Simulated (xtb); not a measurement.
AlBr$_{2}$: geometry relaxation (part 1 of 3)

System: AlBr$_{2}$, multiplicity 2.
Method: GFN2-xTB (xtb 6.7.1).

The geometry comes from this level: PBE0-D4/def2-TZVP.

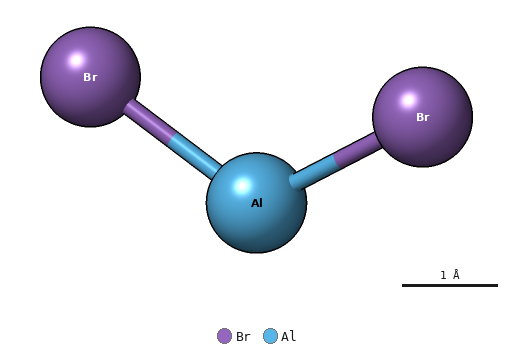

Figure 1. The input geometry (ball-and-stick view, seen at a tilt). Sticks mark near contacts. Bond lengths as drawn: Al–Br 2.27 Å.

Input file (geom.xyz)
```
3

Br     0.60700     1.79980     0.51940
Al     0.56900    -0.45190     0.26520
Br    -1.18690    -1.41270    -0.79780
```

File .CHRG
```
0
```

File .UHF
```
1
```

Hardware: 1 thread of AMD EPYC (Zen 5), 16 GiB of memory available, shared host.

Command:
```bash
xtb geom.xyz --ohess vtight | tee out.txt
```

What the program printed
```
* xtb version 6.7.1
   ID    Z sym.   atoms
    1   35 Br     1, 3
    2   13 Al     2

           -------------------------------------------------
          |                Calculation Setup                |
           -------------------------------------------------

          program call               : xtb geom.xyz --ohess vtight
          coordinate file            : geom.xyz
          omp threads                :                     1

           -------------------------------------------------
          |                 G F N 2 - x T B                 |
           -------------------------------------------------

      * Hamiltonian:
        H0-scaling (s, p, d)           1.850000    2.230000    2.230000
        zeta-weighting                 0.500000
      * Dispersion:
        s8                             2.700000
        a1                             0.520000
        a2                             5.000000
        s9                             5.000000
      * Repulsion:
        kExp                           1.500000    1.000000
        rExp                           1.000000
      * Coulomb:
        alpha                          2.000000
        third order                    shell-resolved
        anisotropic                    true
        a3                             3.000000
        a5                             4.000000
        cn-shift                       1.200000
        cn-exp                         4.000000
        max-rad                        5.000000

          ...................................................
          :                      SETUP                      :
          :.................................................:
          :  # basis functions                  30          :
          :  # atomic orbitals                  27          :
          :  # shells                            9          :
          :  # electrons                        17          :
          :  max. iterations                   250          :
          :  Hamiltonian                  GFN2-xTB          :
          :  restarted?                      false          :
          :  GBSA solvation                  false          :
          :  PC potential                    false          :
          :  electronic temp.          300.0000000     K    :
          :  accuracy                    1.0000000          :
          :  -> integral cutoff          0.2500000E+02      :
          :  -> integral neglect         0.1000000E-07      :
          :  -> SCF convergence          0.1000000E-05 Eh   :
          :  -> wf. convergence          0.1000000E-03 e    :
          :  Broyden damping             0.4000000          :
          :  net charge                          0          :
          :  unpaired electrons                  1          :
          ...................................................

 iter      E             dE          RMSdq      gap      omega  full diag
   1     -9.3090937 -0.930909E+01  0.131E+01    2.07       0.0  T
   2     -9.3244151 -0.153213E-01  0.900E+00    2.42       1.0  T
   3     -9.3233072  0.110786E-02  0.420E+00    3.23       1.0  T
   4     -9.3288214 -0.551417E-02  0.162E+00    2.96       1.0  T
   5     -9.3291433 -0.321957E-03  0.106E+00    2.91       1.0  T
   6     -9.3291259  0.174352E-04  0.621E-01    2.97       1.0  T
   7     -9.3283644  0.761530E-03  0.914E-01    2.91       1.0  T
   8     -9.3292271 -0.862718E-03  0.370E-01    2.97       1.0  T
   9     -9.3293508 -0.123760E-03  0.105E-01    2.95       1.0  T
  10     -9.3293598 -0.897510E-05  0.323E-02    2.95       1.8  T
  11     -9.3293610 -0.117278E-05  0.100E-02    2.95       5.8  T
  12     -9.3293609  0.826129E-07  0.108E-02    2.95       5.3  T
  13     -9.3293611 -0.156946E-06  0.403E-03    2.95      14.3  T
  14     -9.3293611 -0.525229E-08  0.478E-04    2.95     120.7  T
  15     -9.3293611 -0.253729E-09  0.161E-04    2.95     359.0  T

   *** convergence criteria satisfied after 15 iterations ***

         #    Occupation            Energy/Eh            Energy/eV
      -------------------------------------------------------------
         1        2.0000           -0.8549906             -23.2655
       ...           ...                  ...                  ...
         3        2.0000           -0.5074734             -13.8091
         4        2.0000           -0.4561460             -12.4124
         5        2.0000           -0.4550965             -12.3838
         6        2.0000           -0.4529439             -12.3252
         7        2.0000           -0.4489317             -12.2161
         8        2.0000           -0.4432118             -12.0604
         9        1.0000           -0.3547456              -9.6531 (HOMO)
        10                         -0.2462417              -6.7006 (LUMO)
        11                         -0.2106859              -5.7331
        12                         -0.1839517              -5.0056
        13                         -0.1422685              -3.8713
        14                         -0.1044749              -2.8429
       ...                                ...                  ...
        27                          1.5810674              43.0230
      -------------------------------------------------------------
                  HL-Gap            0.1085039 Eh            2.9525 eV
             Fermi-level           -0.3497362 Eh           -9.5168 eV

 SCC (total)                   0 d,  0 h,  0 min,  0.003 sec
 SCC setup                      ...        0 min,  0.000 sec (  2.049%)
 Dispersion                     ...        0 min,  0.000 sec (  0.830%)
 classical contributions        ...        0 min,  0.000 sec (  0.315%)
 integral evaluation            ...        0 min,  0.000 sec ( 15.643%)
 iterations                     ...        0 min,  0.002 sec ( 59.629%)
 molecular gradient             ...        0 min,  0.001 sec ( 19.541%)
 printout                       ...        0 min,  0.000 sec (  1.702%)

         :::::::::::::::::::::::::::::::::::::::::::::::::::::
         ::                     SUMMARY                     ::
         :::::::::::::::::::::::::::::::::::::::::::::::::::::
         :: total energy              -9.307743621833 Eh    ::
         :: gradient norm              0.011162517894 Eh/a0 ::
         :: HOMO-LUMO gap              2.952540816841 eV    ::
         ::.................................................::
         :: SCC energy                -9.329361062505 Eh    ::
         :: -> isotropic ES            0.025867950591 Eh    ::
         :: -> anisotropic ES          0.002588111675 Eh    ::
         :: -> anisotropic XC         -0.007285904043 Eh    ::
         :: -> dispersion             -0.002317715206 Eh    ::
         :: repulsion energy           0.021617440672 Eh    ::
         :: add. restraining           0.000000000000 Eh    ::
         :: total charge               0.000000000000 e     ::
         :::::::::::::::::::::::::::::::::::::::::::::::::::::

      -----------------------------------------------------------
     |                   =====================                   |
     |                        A N C O P T                        |
     |                   =====================                   |
     |               Approximate Normal Coordinate               |
     |                Rational Function Optimizer                |
      -----------------------------------------------------------
      -----------------------------------------------------------
     |                   =====================                   |
     |                        A N C O P T                        |
     |                   =====================                   |
     |               Approximate Normal Coordinate               |
     |                Rational Function Optimizer                |
      -----------------------------------------------------------

          ...................................................
          :                      SETUP                      :
          :.................................................:
          :   optimization level         verytight          :
          :   max. optcycles                   200          :
          :   ANC micro-cycles                  20          :
          :   degrees of freedom                 3          :
          :.................................................:
          :   RF solver                   davidson          :
          :   write xtbopt.log                true          :
          :   linear?                        false          :
          :   energy convergence         0.1000000E-06 Eh   :
          :   grad. convergence          0.2000000E-03 Eh/α :
          :   maxmium RF displ.          1.0000000          :
          :   Hlow (freq-cutoff)         0.1000000E-01      :
          :   Hmax (freq-cutoff)         5.0000000          :
          :   S6 in model hess.         20.0000000          :
          ...................................................

generating ANC from exact Hessian ...
Using Lindh-Hessian (1995)
 Shifting diagonal of input Hessian by    8.2567575332080350E-003
 Lowest  eigenvalues of input Hessian
    0.000000    0.000000    0.000000    0.000000    0.000000    0.000000
    0.010000    0.101245    0.159238
 Highest eigenvalues
    0.000000    0.000000    0.000000    0.010000    0.101245    0.159238

........................................................................
.............................. CYCLE    1 ..............................
........................................................................

 iter      E             dE          RMSdq      gap      omega  full diag
   1     -9.3293611 -0.932936E+01  0.972E-05    2.95       0.0  T
   2     -9.3293611 -0.533795E-11  0.105E-04    2.95     548.0  T
   3     -9.3293611 -0.326672E-11  0.518E-05    2.95    1115.6  T
     SCC iter.                  ...        0 min,  0.000 sec
     gradient                   ...        0 min,  0.001 sec
 * total energy  :    -9.3077436 Eh     change       -0.1822187E-10 Eh
   gradient norm :     0.0111632 Eh/α   predicted     0.0000000E+00 (-100.00%)
   displ. norm   :     0.3101023 α      lambda       -0.2122388E-02
   maximum displ.:     0.2927097 α      in ANC's #1, #2, #3, ...

........................................................................
.............................. CYCLE    2 ..............................
........................................................................

 iter      E             dE          RMSdq      gap      omega  full diag
   1     -9.3234990 -0.932350E+01  0.176E+00    3.01       0.0  T
   2     -9.3237407 -0.241676E-03  0.159E+00    2.91       1.0  T
   3     -9.3237892 -0.485696E-04  0.961E-01    2.90       1.0  T
   4     -9.3237132  0.760411E-04  0.599E-01    2.85       1.0  T
   5     -9.3238136 -0.100381E-03  0.579E-02    2.88       1.0  T
   6     -9.3238139 -0.278807E-06  0.402E-02    2.88       1.4  T
   7     -9.3238141 -0.235392E-06  0.314E-02    2.88       1.8  T
   8     -9.3238143 -0.209542E-06  0.246E-03    2.88      23.5  T
   9     -9.3238143 -0.478328E-08  0.233E-03    2.88      24.8  T
  10     -9.3238143 -0.295657E-10  0.221E-03    2.88      26.1  T
  11     -9.3238143 -0.423812E-09  0.124E-04    2.88     466.0  T
  12     -9.3238143 -0.541789E-12  0.999E-06    2.88    5781.1  T
     SCC iter.                  ...        0 min,  0.001 sec
     gradient                   ...        0 min,  0.000 sec
 * total energy  :    -9.3083580 Eh     change       -0.6143782E-03 Eh
   gradient norm :     0.0114922 Eh/α   predicted    -0.1163244E-02 (  89.34%)
   displ. norm   :     0.1277398 α      lambda       -0.7666991E-03
   maximum displ.:     0.1148679 α      in ANC's #1, #2, #3, ...

........................................................................
.............................. CYCLE    3 ..............................
........................................................................

 iter      E             dE          RMSdq      gap      omega  full diag
   1     -9.3264637 -0.932646E+01  0.893E-01    2.83       0.0  T
   2     -9.3265621 -0.983478E-04  0.552E-01    2.84       1.0  T
   3     -9.3265649 -0.281169E-05  0.381E-01    2.85       1.0  T
   4     -9.3265649 -0.504890E-07  0.114E-01    2.85       1.0  T
   5     -9.3265658 -0.844231E-06  0.451E-02    2.85       1.3  T
   6     -9.3265665 -0.770327E-06  0.166E-02    2.85       3.5  T
   7     -9.3265666 -0.529681E-07  0.594E-03    2.85       9.7  T
   8     -9.3265666 -0.772446E-08  0.168E-03    2.85      34.3  T
   9     -9.3265666 -0.505169E-09  0.818E-04    2.85      70.6  T
  10     -9.3265666 -0.105352E-09  0.480E-04    2.85     120.3  T
     SCC iter.                  ...        0 min,  0.001 sec
     gradient                   ...        0 min,  0.000 sec
 * total energy  :    -9.3088147 Eh     change       -0.4567139E-03 Eh
   gradient norm :     0.0016890 Eh/α   predicted    -0.3896033E-03 ( -14.69%)
   displ. norm   :     0.1209991 α      lambda       -0.7254890E-04
   maximum displ.:     0.1196455 α      in ANC's #1, #2, #3, ...

........................................................................
.............................. CYCLE    4 ..............................
........................................................................
```

The xtb run behind this (3 atoms in its input) needed 0.07 s on one thread of AMD EPYC 9R45 (Zen 5). The machine was shared with other jobs, which can slow a run.
